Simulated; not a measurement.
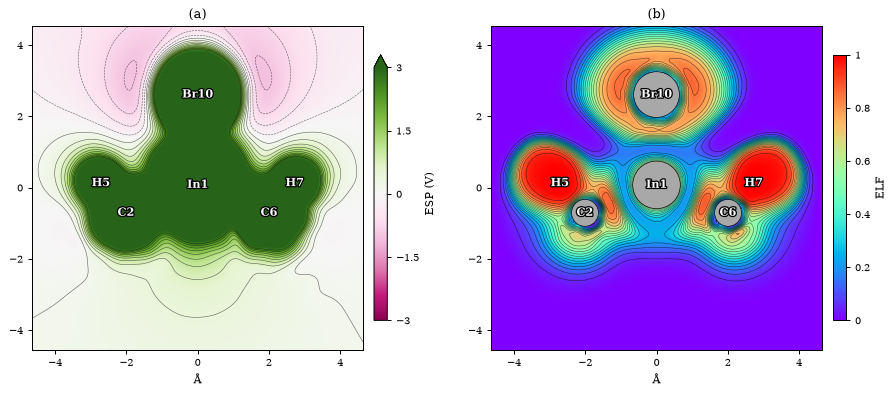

Figure. C₂H₆BrIn (InMe2Br). (a) molecular electrostatic potential; (b) electron localisation function on the plane of atoms C2, In1 and C6. Grey discs cover the atomic cores in the ELF map.

Geometry: r2SCAN-D4/def2-SVP; core potentials replace the inner electrons of In.

The calculation used an electronic-structure code, RKS PBE0-D4/def2-TZVP.

```xyz
10

In   -0.2304   -0.3931   -0.0022
C     1.8982   -0.7314   -0.0015
H     2.3365   -0.3413    0.9296
H     2.3646   -0.2133   -0.8528
H     2.0918   -1.8100   -0.0734
C    -1.5658    1.2986    0.0049
H    -2.6014    0.9398    0.0731
H    -1.4383    1.8763   -0.9231
H    -1.3432    1.9543    0.8600
Br   -1.5119   -2.5799   -0.0145
```

> What do the fields say about this system?

- Atoms in the plane: In, C, H and Br.
- C–In (2.16 Å): the ELF peaks at about 0.85 in the valence shell of C, 0.6 Å from its nucleus, and is about 0.35 at the midpoint.
- In–Br (2.53 Å): the ELF peaks at about 0.75 in the valence shell of Br, 1.0 Å from its nucleus, and drops to about 0.15 between the two atoms.
- C–H (1.10 Å): the ELF climbs to about 1 towards the hydrogen, as it does in any bond to H: an ordinary covalent bond to hydrogen.
- The ELF also peaks beside Br10, away from the bonds: lone-pair regions.
- Outside the dense part of the molecule the potential is most negative (−1.1 V) near Br10.

Cost: the PBE0-D4/def2-TZVP single point behind this (10 atoms in its input) took 3.7 s (wall time) on 4 threads of Arm Neoverse V2. Command: `dft run in.yaml --threads 4 --pin off --events-out ev --progress --plain --max-ram 3916MiB`. The host was shared, and the program was a development build.
